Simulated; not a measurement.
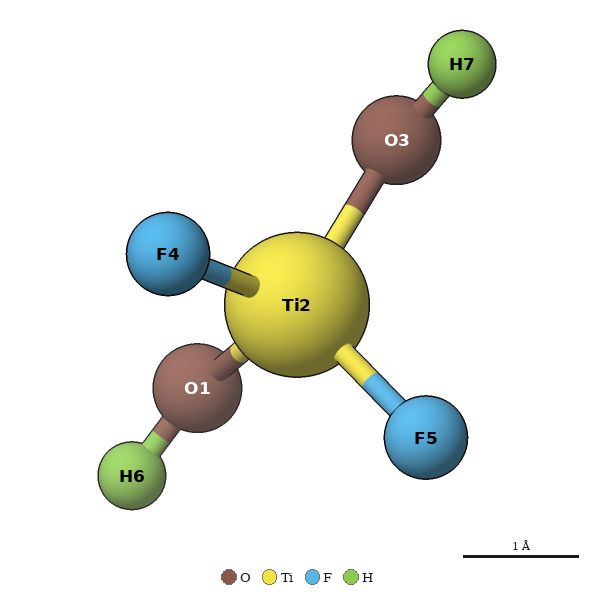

Simulated data, not a measurement (program: the program).

Atoms carry their numbers in the input. The species has charge +1 and is a spin doublet. Geometry: the geometry of the neutral molecule. Other spin states may lie lower.

Estimate the angles O1–Ti2–O3, O1–Ti2–F4, F4–Ti2–F5, Ti2–O1–H6.

| angle | degrees |
| --- | --- |
| O1–Ti2–O3 | 107.7 |
| O1–Ti2–F4 | 110.8 |
| F4–Ti2–F5 | 106.1 |
| Ti2–O1–H6 | 134.9 |

Timing: the PBE-D4/def2-TZVPP run behind this (7 atoms in its input) took 62 s of wall time on 2 threads of AMD EPYC 7R13. The host was shared, so the time is rough. The program was a development build.
